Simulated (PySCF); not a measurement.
# C4H9Ga: NMR shifts at several levels of theory, part 2 of 2

PySCF 2.14.0. Atoms count from 0.

**8. Shielding tensors: OPBE/pcSseg-1**

Job settings and geometry (Å):

```
{"job": {"kind": "nmr", "xc": "OPBE", "basis": "pcSseg-1", "pop": false}, "charge": 0, "multiplicity": 1}
C     -2.410616     0.252520     0.502100
C     -1.604512    -0.866360    -0.067883
C     -0.277837    -0.880239    -0.300318
Ga     0.999853     0.556919     0.048602
C      2.898500     0.285646    -0.400797
H     -3.198344     0.562625    -0.205386
H     -1.795672     1.130165     0.744900
H     -2.932709    -0.072534     1.417937
H     -2.190675    -1.765088    -0.316797
H      0.118974    -1.811007    -0.728773
H      0.537739     1.914217     0.707524
H      3.395719     1.231006    -0.665014
H      3.426415    -0.124156     0.477534
H      3.029520    -0.430591    -1.226049
```

Level: GIAO OPBE/pcSseg-1 NMR shielding, non-relativistic, gas phase.

Standard output:

```text
coarse grid: 50384 points
cycle   1  E = -2082.7546181221  dE = -4.238e-01  |g| = 1.123e+00  |ddm| = 3.424e+00
cycle   2  E = -2082.4893068677  dE =  2.653e-01  |g| = 1.618e+00  |ddm| = 1.902e+00
cycle   3  E = -2082.9167107587  dE = -4.274e-01  |g| = 1.390e-01  |ddm| = 1.369e+00
cycle   4  E = -2082.9200588726  dE = -3.348e-03  |g| = 8.237e-02  |ddm| = 2.238e-01
cycle   5  E = -2082.9217587383  dE = -1.700e-03  |g| = 2.959e-02  |ddm| = 8.468e-02
cycle   6  E = -2082.9219879442  dE = -2.292e-04  |g| = 1.087e-02  |ddm| = 3.521e-02
cycle   7  E = -2082.9220196884  dE = -3.174e-05  |g| = 2.195e-03  |ddm| = 1.181e-02
cycle   8  E = -2082.9220211808  dE = -1.492e-06  |g| = 7.097e-04  |ddm| = 3.309e-03
final grid: 106472 points
cycle   9  E = -2082.9220454698  dE =  1.344e-07  |g| = 1.137e-03  |ddm| = 2.482e-03
cycle  10  E = -2082.9220448847  dE =  5.851e-07  |g| = 1.856e-03  |ddm| = 2.750e-03
cycle  11  E = -2082.9220458129  dE = -9.283e-07  |g| = 1.307e-04  |ddm| = 1.753e-03
cycle  12  E = -2082.9220458172  dE = -4.294e-09  |g| = 3.143e-05  |ddm| = 1.225e-04
cycle  13  E = -2082.9220458175  dE = -2.437e-10  |g| = 1.312e-05  |ddm| = 3.838e-05
converged SCF energy = -2082.9220458175

GIAO shielding tensors (ppm)
atom      isotropic    diamagn.    paramagn.     s11        s22        s33       span
  0 C      161.787     250.035     -88.248    144.886    158.832    181.643     36.757
  1 C       31.899     253.893    -221.994    -82.371     27.846    150.223    232.593
  2 C       49.306     260.185    -210.879    -57.877     47.703    158.091    215.968
  3 Ga    1131.860    2640.444   -1508.584    906.858   1172.069   1316.653    409.796
  4 C      187.263     254.506     -67.243    171.196    191.183    199.411     28.215
  5 H       29.346      28.145       1.201     26.257     26.942     34.838      8.581
  6 H       28.341      31.210      -2.869     23.536     29.330     32.157      8.621
  7 H       29.350      28.145       1.206     26.257     26.935     34.858      8.601
  8 H       24.045      30.358      -6.312     21.864     23.096     27.177      5.313
  9 H       24.773      32.970      -8.197     22.450     23.678     28.190      5.740
 10 H       24.897      29.137      -4.239     19.964     21.189     33.540     13.576
 11 H       30.849      28.937       1.912     26.305     28.174     38.069     11.764
 12 H       31.316      29.461       1.855     27.346     27.953     38.648     11.302
 13 H       30.898      30.707       0.191     26.281     28.635     37.779     11.498
```

Run time: 23 s. Hardware: 1 thread of Arm Neoverse V1, shared host; peak memory 0.79 GiB.

In short: δ C1 153.2, C2 135.8, C0 23.3, C4 -2.1, H8 7.18, H9 6.46 ppm.

**9. NMR shieldings: KT2/pcSseg-1**

Same as in step 8 but for these lines:

```diff
@@ -1,2 +1,2 @@
-{"job": {"kind": "nmr", "xc": "OPBE", "basis": "pcSseg-1", "pop": false}, "charge": 0, "multiplicity": 1}
+{"job": {"kind": "nmr", "xc": "KT2", "basis": "pcSseg-1", "pop": false}, "charge": 0, "multiplicity": 1}
 C     -2.410616     0.252520     0.502100
```

Method: GIAO KT2/pcSseg-1 NMR shielding, non-relativistic, gas phase.

Standard output:

```text
coarse grid: 50384 points
cycle   1  E = -2093.2398815093  dE = -3.749e-01  |g| = 9.104e-01  |ddm| = 3.356e+00
cycle   2  E = -2092.9895264281  dE =  2.504e-01  |g| = 1.390e+00  |ddm| = 1.716e+00
cycle   3  E = -2093.3760869819  dE = -3.866e-01  |g| = 1.347e-01  |ddm| = 1.250e+00
cycle   4  E = -2093.3798662815  dE = -3.779e-03  |g| = 8.457e-02  |ddm| = 2.334e-01
cycle   5  E = -2093.3816475214  dE = -1.781e-03  |g| = 2.994e-02  |ddm| = 8.634e-02
cycle   6  E = -2093.3818989000  dE = -2.514e-04  |g| = 9.944e-03  |ddm| = 3.662e-02
cycle   7  E = -2093.3819265605  dE = -2.766e-05  |g| = 2.212e-03  |ddm| = 1.175e-02
cycle   8  E = -2093.3819279561  dE = -1.396e-06  |g| = 7.131e-04  |ddm| = 2.984e-03
final grid: 106472 points
cycle   9  E = -2093.3819375566  dE =  1.651e-07  |g| = 1.105e-03  |ddm| = 2.086e-03
cycle  10  E = -2093.3819369537  dE =  6.028e-07  |g| = 1.832e-03  |ddm| = 2.630e-03
cycle  11  E = -2093.3819378922  dE = -9.385e-07  |g| = 1.461e-04  |ddm| = 1.708e-03
cycle  12  E = -2093.3819378983  dE = -6.122e-09  |g| = 2.226e-05  |ddm| = 1.584e-04
cycle  13  E = -2093.3819378985  dE = -1.351e-10  |g| = 1.114e-05  |ddm| = 3.470e-05
converged SCF energy = -2093.3819378985

GIAO shielding tensors (ppm)
atom      isotropic    diamagn.    paramagn.     s11        s22        s33       span
  0 C      159.660     251.062     -91.401    142.179    155.799    181.002     38.823
  1 C       32.389     255.628    -223.239    -77.423     28.177    146.413    223.836
  2 C       46.640     260.195    -213.555    -60.401     47.649    152.674    213.075
  3 Ga    1115.988    2644.144   -1528.156    850.639   1128.663   1368.663    518.023
  4 C      183.964     253.890     -69.927    163.770    189.422    198.700     34.930
  5 H       29.300      28.112       1.188     26.190     26.959     34.753      8.563
  6 H       28.297      31.920      -3.624     23.461     29.357     32.072      8.611
  7 H       29.308      28.108       1.200     26.195     26.948     34.779      8.585
  8 H       24.204      30.168      -5.964     21.764     23.721     27.129      5.365
  9 H       24.835      32.652      -7.817     22.849     23.659     27.998      5.149
 10 H       24.433      29.352      -4.919     19.657     20.825     32.817     13.160
 11 H       30.679      28.765       1.915     26.186     28.081     37.771     11.585
 12 H       31.238      29.307       1.931     27.305     27.857     38.552     11.247
 13 H       30.718      30.639       0.079     26.146     28.546     37.462     11.316
```

Wall time 23 s (1 thread of Arm Neoverse V1, shared host); peak memory 0.79 GiB.

Key values: δ C1 150.8, C2 136.6, C0 23.6, C4 -0.7, H8 6.97, H10 6.75 ppm.

**10. Nuclear shieldings: KT3/pcSseg-1**

Same as in step 9 but for these lines:

```diff
@@ -1,2 +1,2 @@
-{"job": {"kind": "nmr", "xc": "KT2", "basis": "pcSseg-1", "pop": false}, "charge": 0, "multiplicity": 1}
+{"job": {"kind": "nmr", "xc": "KT3", "basis": "pcSseg-1", "pop": false}, "charge": 0, "multiplicity": 1}
 C     -2.410616     0.252520     0.502100
```

Method: GIAO KT3/pcSseg-1 NMR shielding, non-relativistic, gas phase.

Standard output:

```text
coarse grid: 50384 points
cycle   1  E = -2092.5182545306  dE = -3.986e-01  |g| = 8.742e-01  |ddm| = 3.373e+00
cycle   2  E = -2092.2816570896  dE =  2.366e-01  |g| = 1.320e+00  |ddm| = 1.805e+00
cycle   3  E = -2092.6561692452  dE = -3.745e-01  |g| = 1.263e-01  |ddm| = 1.282e+00
cycle   4  E = -2092.6591251350  dE = -2.956e-03  |g| = 8.233e-02  |ddm| = 2.146e-01
cycle   5  E = -2092.6607878256  dE = -1.663e-03  |g| = 2.873e-02  |ddm| = 8.364e-02
cycle   6  E = -2092.6610225254  dE = -2.347e-04  |g| = 9.432e-03  |ddm| = 3.537e-02
cycle   7  E = -2092.6610472556  dE = -2.473e-05  |g| = 2.076e-03  |ddm| = 1.099e-02
cycle   8  E = -2092.6610485157  dE = -1.260e-06  |g| = 7.003e-04  |ddm| = 2.991e-03
final grid: 106472 points
cycle   9  E = -2092.6610514171  dE =  1.438e-07  |g| = 1.082e-03  |ddm| = 2.226e-03
cycle  10  E = -2092.6610508846  dE =  5.325e-07  |g| = 1.744e-03  |ddm| = 2.624e-03
cycle  11  E = -2092.6610517405  dE = -8.559e-07  |g| = 1.378e-04  |ddm| = 1.685e-03
cycle  12  E = -2092.6610517458  dE = -5.295e-09  |g| = 2.355e-05  |ddm| = 1.464e-04
cycle  13  E = -2092.6610517459  dE = -1.351e-10  |g| = 1.169e-05  |ddm| = 3.264e-05
converged SCF energy = -2092.6610517459

GIAO shielding tensors (ppm)
atom      isotropic    diamagn.    paramagn.     s11        s22        s33       span
  0 C      159.127     249.972     -90.845    142.417    155.254    179.711     37.293
  1 C       33.519     254.299    -220.780    -77.123     32.184    145.496    222.619
  2 C       49.252     259.680    -210.428    -56.784     51.240    153.299    210.083
  3 Ga    1165.156    2643.926   -1478.770    934.980   1196.119   1364.370    429.390
  4 C      184.166     252.961     -68.795    167.397    188.286    196.815     29.418
  5 H       29.458      28.155       1.303     26.410     27.161     34.804      8.394
  6 H       28.492      32.005      -3.513     23.741     29.559     32.176      8.435
  7 H       29.464      28.151       1.313     26.413     27.151     34.827      8.414
  8 H       24.373      30.395      -6.022     22.025     23.678     27.415      5.390
  9 H       25.119      33.015      -7.897     23.037     23.994     28.324      5.288
 10 H       25.041      29.749      -4.708     20.139     21.394     33.590     13.451
 11 H       30.933      28.920       2.013     26.530     28.323     37.947     11.418
 12 H       31.419      29.473       1.945     27.603     28.119     38.535     10.932
 13 H       30.973      30.754       0.219     26.486     28.795     37.638     11.152
```

Wall time 22 s (1 thread of Arm Neoverse V1, shared host); peak memory 0.79 GiB.

In short: δ C1 148.8, C2 133.1, C0 23.2, C4 -1.9, H8 6.95, H10 6.28 ppm.

**11. Nuclear shieldings: B97-D/pcSseg-1**

Same as in step 10 but for these lines:

```diff
@@ -1,2 +1,2 @@
-{"job": {"kind": "nmr", "xc": "KT3", "basis": "pcSseg-1", "pop": false}, "charge": 0, "multiplicity": 1}
+{"job": {"kind": "nmr", "xc": "B97-D", "basis": "pcSseg-1", "pop": false}, "charge": 0, "multiplicity": 1}
 C     -2.410616     0.252520     0.502100
```

With the program's defaults for keys left out, this is: GIAO B97-D/pcSseg-1 NMR shielding, non-relativistic, gas phase.

Standard output:

```text
coarse grid: 50384 points
cycle   1  E = -2083.1195274329  dE = -3.977e-01  |g| = 1.078e+00  |ddm| = 3.405e+00
cycle   2  E = -2082.8168095658  dE =  3.027e-01  |g| = 1.610e+00  |ddm| = 1.885e+00
cycle   3  E = -2083.2793252093  dE = -4.625e-01  |g| = 1.560e-01  |ddm| = 1.404e+00
cycle   4  E = -2083.2841736030  dE = -4.848e-03  |g| = 9.784e-02  |ddm| = 2.621e-01
cycle   5  E = -2083.2865410494  dE = -2.367e-03  |g| = 3.485e-02  |ddm| = 9.646e-02
cycle   6  E = -2083.2868673350  dE = -3.263e-04  |g| = 1.209e-02  |ddm| = 4.137e-02
cycle   7  E = -2083.2869060776  dE = -3.874e-05  |g| = 2.648e-03  |ddm| = 1.347e-02
cycle   8  E = -2083.2869081190  dE = -2.041e-06  |g| = 9.183e-04  |ddm| = 3.702e-03
final grid: 106472 points
cycle   9  E = -2083.2869388806  dE =  2.752e-07  |g| = 1.442e-03  |ddm| = 2.621e-03
cycle  10  E = -2083.2869377982  dE =  1.082e-06  |g| = 2.453e-03  |ddm| = 3.411e-03
cycle  11  E = -2083.2869394323  dE = -1.634e-06  |g| = 1.640e-04  |ddm| = 2.236e-03
cycle  12  E = -2083.2869394395  dE = -7.291e-09  |g| = 2.014e-05  |ddm| = 1.631e-04
cycle  13  E = -2083.2869394396  dE = -9.322e-11  |g| = 1.248e-05  |ddm| = 3.427e-05
converged SCF energy = -2083.2869394396

GIAO shielding tensors (ppm)
atom      isotropic    diamagn.    paramagn.     s11        s22        s33       span
  0 C      155.568     249.341     -93.773    138.401    152.255    176.047     37.647
  1 C       24.356     254.288    -229.932    -90.839     20.753    143.156    233.995
  2 C       39.086     259.144    -220.058    -72.085     39.795    149.548    221.633
  3 Ga    1072.950    2642.061   -1569.110    804.200   1096.406   1318.245    514.045
  4 C      179.284     252.209     -72.925    160.510    184.311    193.032     32.522
  5 H       29.517      28.144       1.373     26.546     27.264     34.740      8.193
  6 H       28.494      31.928      -3.434     23.772     29.574     32.135      8.363
  7 H       29.522      28.140       1.382     26.548     27.256     34.763      8.215
  8 H       24.380      30.176      -5.795     22.197     23.482     27.461      5.264
  9 H       25.045      32.720      -7.675     22.584     24.093     28.457      5.873
 10 H       24.762      29.786      -5.025     19.993     21.102     33.190     13.198
 11 H       30.915      28.869       2.046     26.613     28.411     37.721     11.107
 12 H       31.418      29.406       2.012     27.704     28.175     38.375     10.671
 13 H       30.954      30.664       0.291     26.582     28.879     37.403     10.822
```

It took 22 s on 1 thread of Arm Neoverse V1, shared host; peak memory 0.79 GiB.

This run: δ C1 154.8, C2 140.1, C0 23.6, C4 -0.1, H8 7.03, H10 6.65 ppm.

**12. Nuclear shieldings: B3LYP/pcSseg-1**

Same as in step 11 but for these lines:

```diff
@@ -1,2 +1,2 @@
-{"job": {"kind": "nmr", "xc": "B97-D", "basis": "pcSseg-1", "pop": false}, "charge": 0, "multiplicity": 1}
+{"job": {"kind": "nmr", "xc": "B3LYP", "basis": "pcSseg-1", "pop": false}, "charge": 0, "multiplicity": 1}
 C     -2.410616     0.252520     0.502100
```

Level: GIAO B3LYP/pcSseg-1 NMR shielding, non-relativistic, gas phase.

Standard output:

```text
coarse grid: 50384 points
cycle   1  E = -2082.3687682443  dE = -3.503e-01  |g| = 1.138e+00  |ddm| = 3.358e+00
cycle   2  E = -2082.2461012723  dE =  1.227e-01  |g| = 1.420e+00  |ddm| = 1.444e+00
cycle   3  E = -2082.5112536638  dE = -2.652e-01  |g| = 8.667e-02  |ddm| = 9.561e-01
cycle   4  E = -2082.5124534121  dE = -1.200e-03  |g| = 3.409e-02  |ddm| = 1.042e-01
cycle   5  E = -2082.5127555575  dE = -3.021e-04  |g| = 6.854e-03  |ddm| = 3.357e-02
cycle   6  E = -2082.5127660862  dE = -1.053e-05  |g| = 3.230e-03  |ddm| = 8.983e-03
cycle   7  E = -2082.5127685902  dE = -2.504e-06  |g| = 8.329e-04  |ddm| = 2.915e-03
final grid: 106472 points
cycle   8  E = -2082.5127751789  dE =  3.485e-07  |g| = 1.463e-03  |ddm| = 2.294e-03
cycle   9  E = -2082.5127735921  dE =  1.587e-06  |g| = 2.857e-03  |ddm| = 3.339e-03
cycle  10  E = -2082.5127757410  dE = -2.149e-06  |g| = 1.331e-04  |ddm| = 2.235e-03
cycle  11  E = -2082.5127757458  dE = -4.810e-09  |g| = 2.684e-05  |ddm| = 1.461e-04
cycle  12  E = -2082.5127757460  dE = -1.864e-10  |g| = 2.322e-06  |ddm| = 2.564e-05
converged SCF energy = -2082.5127757460

GIAO shielding tensors (ppm)
atom      isotropic    diamagn.    paramagn.     s11        s22        s33       span
  0 C      156.060     248.633     -92.572    138.782    152.430    176.969     38.187
  1 C       16.694     254.166    -237.471   -109.643     14.995    144.731    254.374
  2 C       32.862     259.150    -226.289    -87.797     34.687    151.694    239.491
  3 Ga    1095.942    2639.438   -1543.496    835.635   1114.880   1337.313    501.678
  4 C      180.850     251.655     -70.805    161.978    185.413    195.159     33.181
  5 H       29.534      28.136       1.398     26.477     27.201     34.923      8.446
  6 H       28.502      31.667      -3.165     23.646     29.546     32.313      8.667
  7 H       29.539      28.133       1.406     26.477     27.195     34.945      8.468
  8 H       24.359      30.141      -5.782     22.115     23.217     27.745      5.630
  9 H       25.035      32.668      -7.633     22.488     23.961     28.655      6.167
 10 H       24.899      29.657      -4.757     20.003     21.267     33.428     13.425
 11 H       30.949      28.834       2.114     26.492     28.336     38.017     11.524
 12 H       31.460      29.312       2.148     27.619     28.094     38.667     11.048
 13 H       30.981      30.528       0.453     26.423     28.841     37.679     11.256
```

Run time: 15 s. Hardware: 1 thread of Arm Neoverse V1, shared host; peak memory 0.86 GiB.

This run: δ C1 162.5, C2 146.4, C0 23.2, C4 -1.6, H8 7.02, H10 6.48 ppm.

**13. Run by run: NMR shifts**

Shifts (ppm) of some atoms, chosen among heavy atoms and hydrogens apart, with basis size and wall time:

```
           run     C1     C2    C0    C4    H9   H10  Ga3  functions   time
   HF/pcSseg-1  165.0  138.3  21.1  -6.7  5.99  5.50  458        154  8.5 s
  LDA/pcSseg-1  166.1  153.6  23.7   0.6  6.75  7.28  700        154   20 s
  PBE/pcSseg-1  159.9  145.2  23.8  -0.5  6.53  6.81  621        154   24 s
 BLYP/pcSseg-1  160.5  147.0  23.7   0.2  6.42  6.81  631        154   24 s
 BP86/pcSseg-1  159.7  145.2  24.1   0.2  6.53  6.87  630        154   24 s
 OPBE/pcSseg-1  153.2  135.8  23.3  -2.1  6.46  6.33  534        154   23 s
  KT2/pcSseg-1  150.8  136.6  23.6  -0.7  6.34  6.75  598        154   23 s
  KT3/pcSseg-1  148.8  133.1  23.2  -1.9  6.20  6.28  537        154   22 s
B97-D/pcSseg-1  154.8  140.1  23.6  -0.1  6.37  6.65  598        154   22 s
B3LYP/pcSseg-1  162.5  146.4  23.2  -1.6  6.35  6.48  595        154   15 s
```

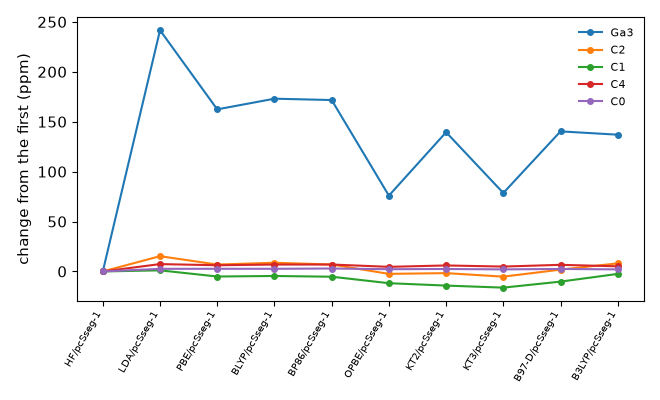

How five of the tabulated atoms move from run to run.

**14. Results**

The summary covers parts 1 to 2.

| quantity | value |
| --- | --- |
| point group | C1 |
| rotational constants (main isotopes) | 10.33, 1.55, 1.37 GHz |
| ¹³C shifts against TMS (HF/pcSseg-1) | 165.0, 138.3, 21.1, -6.7 ppm |
| ¹H shifts against TMS (HF/pcSseg-1, means over atoms taken as alike) | 7.03, 5.99, 5.50, 2.13, 0.02 ppm |
| ⁷¹Ga shifts against GaH4- (HF/pcSseg-1) | 458 ppm |
| range of the shift of Ga3 | 458 to 700 ppm |

In words: Single values in the summary come from the first sound run of each kind (HF/pcSseg-1), which need not be the best level. The start of the PBE0/def2-SVP relaxation was shaken at random by about 0.01 Å, so part of the energy gained, and of the first lengths quoted, undoes that. Relaxing lowered the energy by 0.217 eV in 8 steps; the close pair that moved most is C2–Ga3, from 2.058 to 1.954 Å. No frequency check was run at this level, so the end point may be a saddle. In ppm, Ga3 moves most: its shift spreads over 242 ppm, from 458 (HF/pcSseg-1) to 700 (LDA/pcSseg-1). Spin-orbit coupling is left out, which matters for shieldings and couplings at and beside the heavy atoms.
